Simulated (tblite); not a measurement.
**Geometry relaxation of C7H11NSi (part 1 of 3)**

C7H11NSi, computed with GFN2-xTB geometry optimisation, gas phase (tblite 0.8.0).

It belongs to a series of runs on one base structure; here: H on C replaced by N-pyrrolyl.

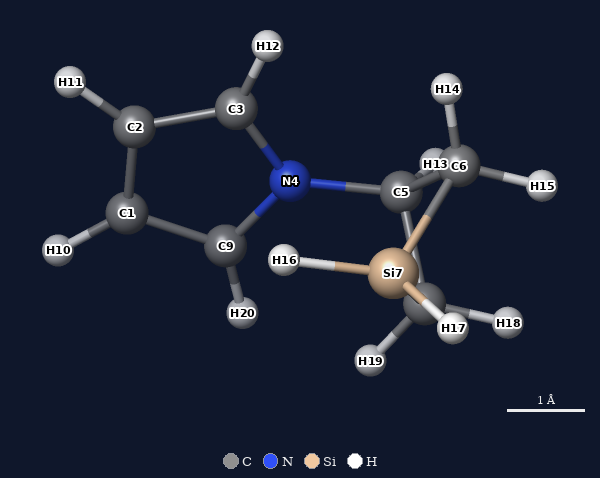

**Figure 1.** The starting structure (ball-and-stick view, seen at a tilt; atoms are numbered from 1 in the order of the input). Bond lengths as drawn: C–C 1.37 to 1.52 Å, C–H 1.08 to 1.12 Å, C–N 1.34 to 1.46 Å, C–Si 1.85 to 1.87 Å and H–Si 1.46 to 1.47 Å.

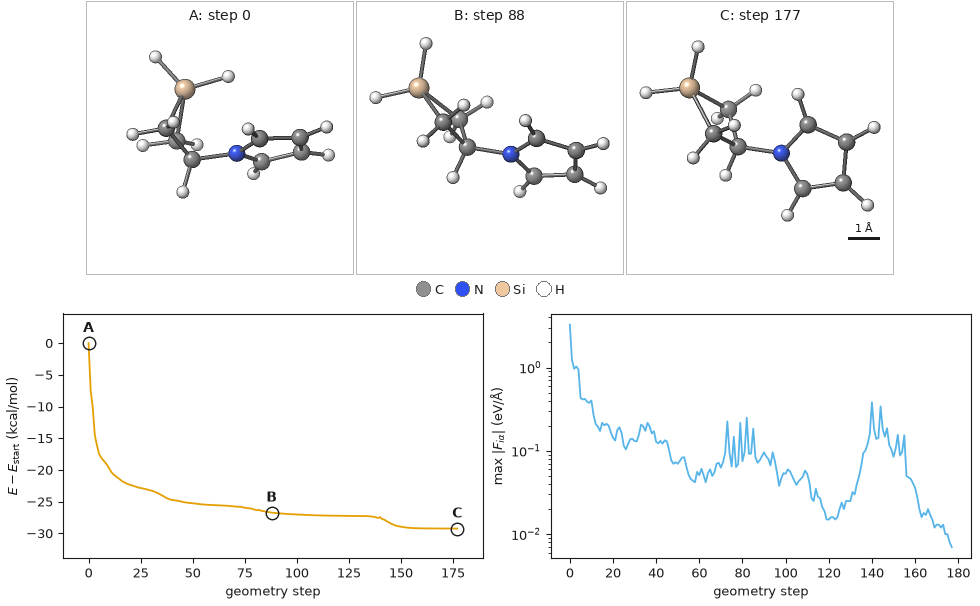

**Figure 2.** Frames of the relaxation (ball-and-stick view, seen at an oblique angle) above the curves, on which the letters mark them (steps are counted from 0).

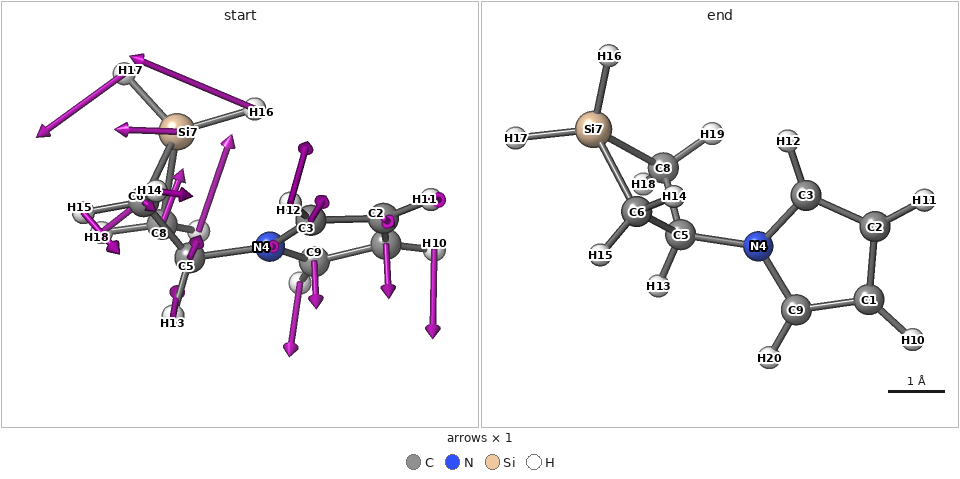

**Figure 3.** Before (left) and after (right) the relaxation, at one scale (ball-and-stick view, seen at an oblique angle). The pink arrows give the displacements, at true length. The atom that moves furthest after the best rigid fit is H16 (2.59 Å). By element the largest moves are H 2.59 Å, Si 1.20 Å, C 1.12 Å, N 0.31 Å. Among the contacts that change: C6–Si7 1.850 → 1.911 Å, C5–C6 1.492 → 1.549 Å, Si7–C8 1.873 → 1.911 Å, C6–H15 1.123 → 1.087 Å. Among the angles that change: C6–C5–C8 87.5° → 99.8°, H18–C8–H19 116.9° → 107.2°, Si7–C8–H18 108.8° → 118.3°. Over 177 geometry steps the energy falls by 29.2 kcal/mol. The largest force component goes from 3.3 to 0.007 eV/Å. (Atoms are counted from 1 in the order of the input.)

The input that produced these results follows, with the program's output.

Input:
```
{"job": {"kind": "relax", "xc": "GFN2-xTB", "basis": "xTB"}, "charge": 0, "multiplicity": 1}
C      2.573700     0.594700     0.235800
C      2.437700    -0.666400     0.771200
C      1.219400    -1.142400     0.375800
N      0.621000    -0.208100    -0.379900
C     -0.694100    -0.283100    -1.007000
C     -1.765900    -0.980100    -0.238400
Si    -1.628000     0.347200     1.042900
C     -1.406000     1.021800    -0.689800
C      1.422300     0.860400    -0.478500
H      3.407500     1.275700     0.350400
H      3.176600    -1.180100     1.400300
H      0.812700    -2.114800     0.637700
H     -0.655100    -0.525100    -2.085500
H     -1.565100    -2.012900     0.100500
H     -2.749300    -0.870000    -0.768500
H     -0.412600     0.342600     1.865800
H     -2.868300     0.720800     1.721200
H     -2.408700     1.107000    -1.173300
H     -0.778100     1.930100    -0.680200
H      1.255200     1.793500    -1.003600
```

The first line tells a small driver script what to run in tblite; the rest is the geometry in Å.

Launch command:
```bash
OMP_NUM_THREADS=1 python <driver script> task.json out
```

What the program printed:
```
step      E/eV     max force
  0    -685.10069    3.414
  1    -685.42294    1.248
  2    -685.54260    1.073
  3    -685.73122    1.179
  4    -685.79748    1.096
  5    -685.85803    0.501
  6    -685.88246    0.473
  7    -685.90053    0.444
  8    -685.91666    0.416
  9    -685.93593    0.461
 10    -685.95977    0.485
 11    -685.98312    0.335
 12    -685.99905    0.255
 13    -686.00989    0.228
 14    -686.02038    0.223
 15    -686.03218    0.227
 16    -686.04299    0.225
 17    -686.05166    0.232
 18    -686.05900    0.220
 19    -686.06536    0.181
 20    -686.07020    0.152
 21    -686.07431    0.152
 22    -686.07878    0.180
 23    -686.08369    0.192
 24    -686.08811    0.165
 25    -686.09139    0.117
 26    -686.09411    0.106
 27    -686.09708    0.122
 28    -686.10059    0.141
 29    -686.10446    0.150
 30    -686.10850    0.155
 31    -686.11296    0.160
 32    -686.11824    0.161
 33    -686.12447    0.217
 34    -686.13146    0.230
 35    -686.13914    0.196
 36    -686.14760    0.259
 37    -686.15614    0.231
 38    -686.16335    0.166
 39    -686.16881    0.173
 40    -686.17250    0.131
 41    -686.17493    0.137
 42    -686.17644    0.159
 43    -686.17916    0.149
 44    -686.18207    0.156
 45    -686.18576    0.153
 46    -686.18840    0.123
 47    -686.19083    0.104
 48    -686.19233    0.084
 49    -686.19359    0.083
 50    -686.19521    0.084
 51    -686.19707    0.099
 52    -686.19877    0.097
 53    -686.20067    0.099
 54    -686.20291    0.071
 55    -686.20395    0.057
 56    -686.20490    0.056
 57    -686.20556    0.059
 58    -686.20633    0.059
 59    -686.20720    0.065
 60    -686.20800    0.057
 61    -686.20862    0.082
 62    -686.20924    0.062
 63    -686.20995    0.050
 64    -686.21056    0.059
 65    -686.21124    0.065
 66    -686.21196    0.060
 67    -686.21295    0.066
 68    -686.21421    0.076
 69    -686.21551    0.079
 70    -686.21676    0.069
 71    -686.21811    0.085
 72    -686.21985    0.116
 73    -686.21872    0.228
 74    -686.22354    0.114
 75    -686.22533    0.080
 76    -686.22824    0.185
 77    -686.22991    0.081
 78    -686.23155    0.083
 79    -686.23614    0.228
 80    -686.24003    0.086
 81    -686.24317    0.108
 82    -686.24138    0.348
 83    -686.24731    0.120
 84    -686.24909    0.103
 85    -686.25216    0.274
 86    -686.25536    0.100
 87    -686.25694    0.083
 88    -686.25954    0.099
 89    -686.26059    0.104
 90    -686.26266    0.104
 91    -686.26390    0.094
 92    -686.26528    0.086
 93    -686.26659    0.083
 94    -686.26741    0.106
 95    -686.26834    0.091
 96    -686.26896    0.074
 97    -686.26971    0.050
 98    -686.27027    0.068
 99    -686.27124    0.074
100    -686.27212    0.068
101    -686.27294    0.063
102    -686.27370    0.057
103    -686.27437    0.062
104    -686.27493    0.061
105    -686.27539    0.059
106    -686.27591    0.056
107    -686.27665    0.050
108    -686.27733    0.051
109    -686.27794    0.064
110    -686.27846    0.059
111    -686.27889    0.047
112    -686.27927    0.036
113    -686.27960    0.035
114    -686.27983    0.037
115    -686.28000    0.031
116    -686.28012    0.029
117    -686.28024    0.021
118    -686.28036    0.020
119    -686.28047    0.020
120    -686.28056    0.019
121    -686.28066    0.018
122    -686.28078    0.020
123    -686.28089    0.021
124    -686.28099    0.021
125    -686.28108    0.024
126    -686.28118    0.027
127    -686.28131    0.025
128    -686.28146    0.033
129    -686.28163    0.031
130    -686.28184    0.035
131    -686.28209    0.037
132    -686.28241    0.043
133    -686.28286    0.052
134    -686.28352    0.056
135    -686.28454    0.086
136    -686.28609    0.113
137    -686.28835    0.112
138    -686.29183    0.151
139    -686.29629    0.192
140    -686.29031    0.445
141    -686.30342    0.205
142    -686.30743    0.167
143    -686.31673    0.166
144    -686.32426    0.374
145    -686.33285    0.200
146    -686.33919    0.173
147    -686.34578    0.235
148    -686.35055    0.137
149    -686.35338    0.136
150    -686.35637    0.113
151    -686.35844    0.139
152    -686.35996    0.169
153    -686.36207    0.113
154    -686.36377    0.133
155    -686.36476    0.168
156    -686.36543    0.059
157    -686.36595    0.067
158    -686.36641    0.062
159    -686.36687    0.053
160    -686.36718    0.043
161    -686.36742    0.030
162    -686.36757    0.022
163    -686.36769    0.020
164    -686.36780    0.020
165    -686.36791    0.024
166    -686.36800    0.022
167    -686.36808    0.019
168    -686.36815    0.018
169    -686.36820    0.013
170    -686.36824    0.014
171    -686.36828    0.017
172    -686.36833    0.017
173    -686.36837    0.014
174    -686.36841    0.013
175    -686.36844    0.014
176    -686.36846    0.010
177    -686.36847    0.010
```

Trajectory as extended XYZ (Å, eV, eV/Å), 24 of the 178 frames kept, from step=0 to step=177:
```
20
Properties=species:S:1:pos:R:3:forces:R:3 step=0 energy=-685.10069
C     2.5737    0.5947    0.2358    0.1480   1.3170  -0.5070
C     2.4377   -0.6664    0.7712    0.8040  -1.1280   0.9620
C     1.2194   -1.1424    0.3758    0.2860  -1.1870   0.5290
N     0.6210   -0.2081   -0.3799   -1.6180  -0.4710  -1.0480
C    -0.6941   -0.2831   -1.0070   -0.1980   0.9350  -1.0630
C    -1.7659   -0.9801   -0.2384   -0.5640  -3.2740   0.7870
Si   -1.6280    0.3472    1.0429   -0.7100   0.7600   1.7480
C    -1.4060    1.0218   -0.6898    0.3780   2.6110  -0.0100
C     1.4223    0.8604   -0.4785    1.4210   0.9080   0.1580
H     3.4075    1.2757    0.3504   -0.2150  -0.2180  -0.0300
H     3.1766   -1.1801    1.4003   -0.5890   0.2730  -0.4280
H     0.8127   -2.1148    0.6377   -0.1450   0.4730  -0.3500
H    -0.6551   -0.5251   -2.0855    0.4130  -0.0720   0.2720
H    -1.5651   -2.0129    0.1005   -0.3450   0.0650  -0.6640
H    -2.7493   -0.8700   -0.7685    1.0320  -0.7320   0.4370
H    -0.4126    0.3426    1.8658   -0.4220   0.0630   0.0610
H    -2.8683    0.7208    1.7212    0.0880  -0.0070   0.1180
H    -2.4087    1.1070   -1.1733    1.2350   0.4300  -0.0090
H    -0.7781    1.9301   -0.6802   -0.6890  -0.1620  -0.9380
H     1.2552    1.7935   -1.0036   -0.3120  -0.5840  -0.0250
20
Properties=species:S:1:pos:R:3:forces:R:3 step=8 energy=-685.91666
C     2.5871    0.6024    0.2313   -0.0190  -0.0940  -0.0400
C     2.4399   -0.6881    0.7738   -0.0070   0.0430  -0.0620
C     1.2285   -1.1661    0.3534    0.0450   0.0880   0.0070
N     0.6299   -0.2206   -0.4193   -0.0440   0.0260  -0.0340
C    -0.7016   -0.2338   -0.9788   -0.3330   0.1790  -0.1490
C    -1.7113   -1.0672   -0.1671   -0.0210   0.0900   0.0900
Si   -1.7131    0.3757    1.0957   -0.0540   0.1040  -0.0600
C    -1.3718    1.1177   -0.6489   -0.1630   0.1000   0.2090
C     1.4609    0.8552   -0.4982    0.0600  -0.1130   0.0560
H     3.4146    1.2695    0.3564    0.0920   0.0020   0.0270
H     3.1451   -1.1969    1.3965    0.0510  -0.0810   0.0600
H     0.7574   -2.0995    0.5767   -0.0470  -0.0780  -0.0530
H    -0.6496   -0.4876   -2.0409    0.0200  -0.0280  -0.1910
H    -1.5194   -2.1155    0.0284    0.3890   0.0160   0.1470
H    -2.6611   -1.0435   -0.7044    0.0470  -0.0410  -0.0590
H    -0.5059    0.3692    1.9243   -0.2410   0.0680   0.0890
H    -2.9360    0.7452    1.8033    0.0240  -0.0350  -0.0300
H    -2.3004    1.2380   -1.2077    0.0350  -0.1170  -0.0380
H    -0.8014    2.0248   -0.8245    0.1120  -0.1310   0.1380
H     1.2029    1.7319   -1.0530    0.0550   0.0010  -0.1060
20
Properties=species:S:1:pos:R:3:forces:R:3 step=15 energy=-686.03218
C     2.6015    0.5733    0.2086    0.0040  -0.0420   0.0330
C     2.4233   -0.7133    0.7544    0.0180   0.0910  -0.0230
C     1.1998   -1.1593    0.3301    0.1790  -0.0550   0.0820
N     0.6170   -0.2067   -0.4453    0.2170  -0.0190   0.0510
C    -0.7225   -0.1951   -0.9881   -0.0920   0.1120  -0.0130
C    -1.6659   -1.0648   -0.1435   -0.0220   0.0370  -0.0800
Si   -1.7877    0.3954    1.0986   -0.0190   0.0560  -0.0980
C    -1.3946    1.1507   -0.6282    0.0300  -0.1180  -0.0810
C     1.4800    0.8401   -0.5243    0.0550   0.0660  -0.0530
H     3.4398    1.2321    0.3573   -0.0820  -0.1290  -0.0770
H     3.1200   -1.2300    1.3898   -0.1090  -0.0300  -0.0750
H     0.7399   -2.1035    0.5206   -0.0700  -0.1040   0.0430
H    -0.6835   -0.4383   -2.0625   -0.0460   0.0400   0.0990
H    -1.2889   -2.0516    0.0951   -0.0810  -0.0400   0.1300
H    -2.6062   -1.1800   -0.6861    0.0770  -0.1060   0.0510
H    -0.6638    0.4327    2.0274    0.0330   0.0270   0.0190
H    -3.0079    0.7433    1.8215   -0.0870  -0.0570  -0.1610
H    -2.2930    1.2700   -1.2415    0.1420   0.0950   0.1310
H    -0.7600    2.0236   -0.7649   -0.1940  -0.0260   0.1140
H     1.2475    1.6923   -1.1220    0.0470   0.2010  -0.0920
20
Properties=species:S:1:pos:R:3:forces:R:3 step=23 energy=-686.08369
C     2.6218    0.5548    0.1808    0.0700  -0.0680  -0.0020
C     2.4250   -0.7249    0.7371    0.0250   0.0410  -0.0740
C     1.2008   -1.1558    0.3067    0.0840   0.0110   0.0670
N     0.6331   -0.1974   -0.4756    0.1050   0.0230   0.0730
C    -0.7231   -0.1780   -0.9747   -0.0500   0.1210  -0.0220
C    -1.6389   -1.0724   -0.1130    0.0120   0.0130  -0.1110
Si   -1.8405    0.4007    1.0932   -0.0860  -0.0380  -0.0190
C    -1.3978    1.1650   -0.5977    0.0100  -0.0190  -0.0700
C     1.5110    0.8408   -0.5654    0.0740  -0.0060   0.0710
H     3.4801    1.1866    0.3185   -0.0520  -0.0410  -0.0560
H     3.0962   -1.2734    1.3747   -0.0390   0.1000  -0.0930
H     0.7314   -2.0959    0.5050   -0.0200  -0.0190   0.0060
H    -0.7196   -0.3982   -2.0532   -0.0290  -0.0330   0.0710
H    -1.2144   -2.0151    0.2095   -0.0140  -0.0220  -0.0050
H    -2.5473   -1.3064   -0.6678   -0.0020   0.0720   0.0420
H    -0.7607    0.4880    2.0659    0.0490   0.0070   0.0670
H    -3.1205    0.7012    1.7074   -0.1920  -0.0050   0.0080
H    -2.2733    1.3272   -1.2272    0.0360  -0.0160   0.0330
H    -0.7791    2.0544   -0.6647    0.0510  -0.0740  -0.0070
H     1.3106    1.7096   -1.1625   -0.0340  -0.0470   0.0190
```

Run time: the GFN2-xTB geometry optimisation behind this (20 atoms in its input) needed 2.5 s of wall time on one thread of Intel Xeon Platinum 8259CL, with a peak memory of 0.18 GiB. The host was shared with other jobs.
